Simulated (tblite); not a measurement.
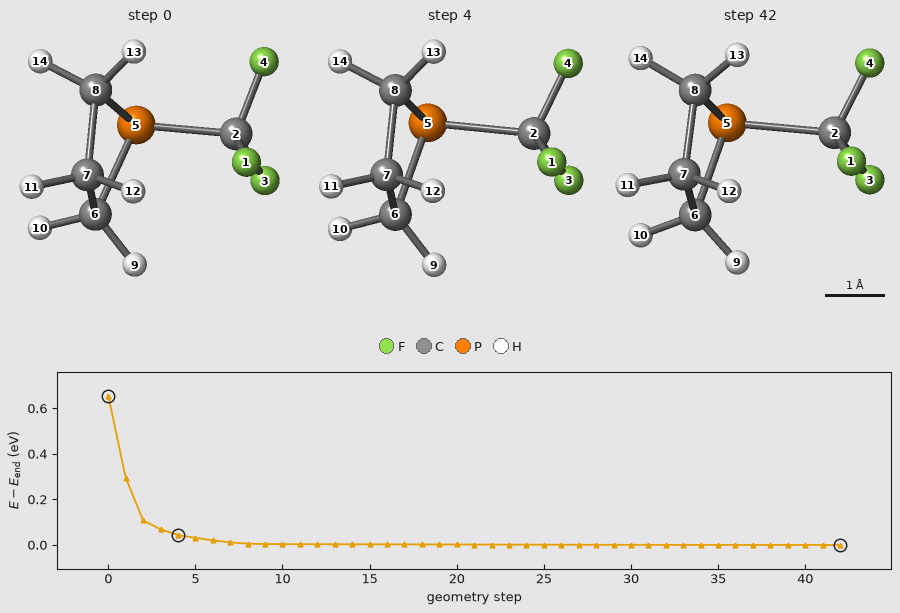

Frames of a relaxation of C4H6F3P, marked on the history of the run. A ball-and-stick model, seen at a tilt.

Computed with tblite 0.8.0, GFN2-xTB geometry optimisation, gas phase. 

**Describe the path.**

Over 42 geometry steps the energy falls by 0.656 eV. The largest move after the best rigid fit is that of P5, 0.20 Å. Largest moves by element: P 0.20 Å, H 0.14 Å, F 0.10 Å, C 0.06 Å. Among the contacts that change: C2–P5 1.752 → 1.898 Å, P5–C8 1.811 → 1.872 Å, P5–C6 1.831 → 1.872 Å, C7–C8 1.558 → 1.540 Å. Among the angles between lasting bonds that change: C2–P5–C8 103.9° → 96.4°, C2–P5–C6 103.2° → 96.4°, F1–C2–P5 109.8° → 116.3°. Cost: 0.23 s on 1 thread of Arm Neoverse V1, on a shared host. From step 0 to 4: P5 moves most (0.19 Å), energy −0.612 eV. From step 4 to 42: H atoms move most (0.11 Å), energy −0.044 eV.

| step | E − E(0), eV |
| --- | --- |
| 0 | 0.0000 |
| 1 | -0.3598 |
| 2 | -0.5481 |
| 3 | -0.5874 |
| 4 | -0.6124 |
| 5 | -0.6247 |
| 6 | -0.6356 |
| 7 | -0.6444 |
| 8 | -0.6501 |
| 9 | -0.6520 |
| 10 | -0.6524 |
| 12 | -0.6527 |
| 13 | -0.6528 |
| 15 | -0.6530 |
| 17 | -0.6534 |
| 18 | -0.6536 |
| 20 | -0.6539 |
| 22 | -0.6543 |
| 23 | -0.6545 |
| 25 | -0.6549 |
| 27 | -0.6551 |
| 29 | -0.6553 |
| 30 | -0.6553 |
| 32 | -0.6555 |
| 34 | -0.6556 |
| 35 | -0.6556 |
| 37 | -0.6557 |
| 39 | -0.6558 |
| 40 | -0.6559 |
| 42 | -0.6559 |
